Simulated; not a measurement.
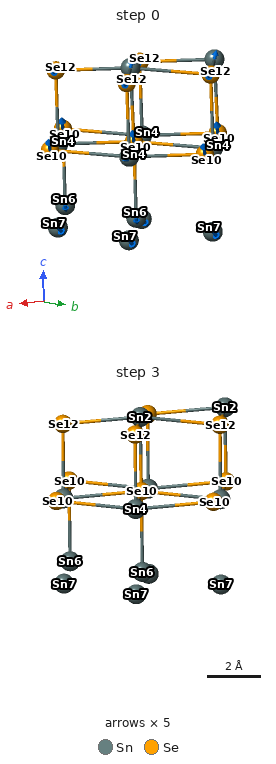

The structure of crystalline Sn₂Se (a generated structure, set up in P1) (coarse preliminary run) before (top) and after (bottom) a relaxation, at one scale. The blue arrows give the displacements (the part carried along by the change of the cell is left out), magnified 5 times.

The picture is a ball-and-stick view of the atoms within 5.0 Å of the atom that moves most (axes of the cell of the calculation), seen from a free direction.

The calculation used an electronic-structure code, DFT PBE, scalar-relativistic, plane waves, PAW. Settings: plane-wave cutoff 420 eV; k-point mesh 6 × 6 × 2; occupations gaussian; smearing width 0.2 eV; no spin polarisation; cell and atoms relaxed; force threshold 0.025 eV/Å; at most 60 steps.

What changed between the two?

The run was cut off at its time limit before the relaxation converged, so the last structure is only a point on the way. Over 2 accepted moves (3 points after the start) the energy falls by 0.166 eV per cell of the calculation. Largest force component: 0.31 eV/Å at the start, 0.052 eV/Å at the end. The pressure goes from 1.67 to −0.21 GPa. The line search rejected the trial step at point 2 of the run. Se10 moves most relative to the cell: 0.14 Å along [3 3 1]. By element the largest moves are Se 0.14 Å, Sn 0.13 Å. Cell: a 4.246 → 4.276 Å (+0.7 %), b 4.203 → 4.265 Å (+1.5 %), c 18.371 → 18.590 Å (+1.2 %), α 92.7° → 90.4°, β 88.8° → 90.0°, γ 89.7° → 90.0°. Volume +3.6 %. Near-neighbour distances that change, for instance: Sn6–Se10 2.930 → 3.119 Å, Sn2–Se12 2.878 → 2.990 Å, Sn4–Se10 2.904 → 3.004 Å, Sn2–Se12 (another image) 2.991 → 3.089 Å. Bond angles that change, for instance: Sn4–Se10–Sn6 90.8° → 85.2°, Sn2–Se10–Sn4 89.5° → 94.9°, Se10–Sn4–Se12 89.9° → 84.8°. The space group stays P1 (No. 1).

The PBE cell relaxation behind this (12 atoms in its input) was stopped at its time limit after 7.1 min of wall time on one thread of Intel Xeon 6975P-C (Granite Rapids), with a peak memory of 1.2 GiB. Launch command: `dft run input.yaml --threads 1 --pin off --max-ram 2560MiB --backend cpu --events-out ev --progress --plain --runs-dir out`. The host was shared, and the program was a development build.
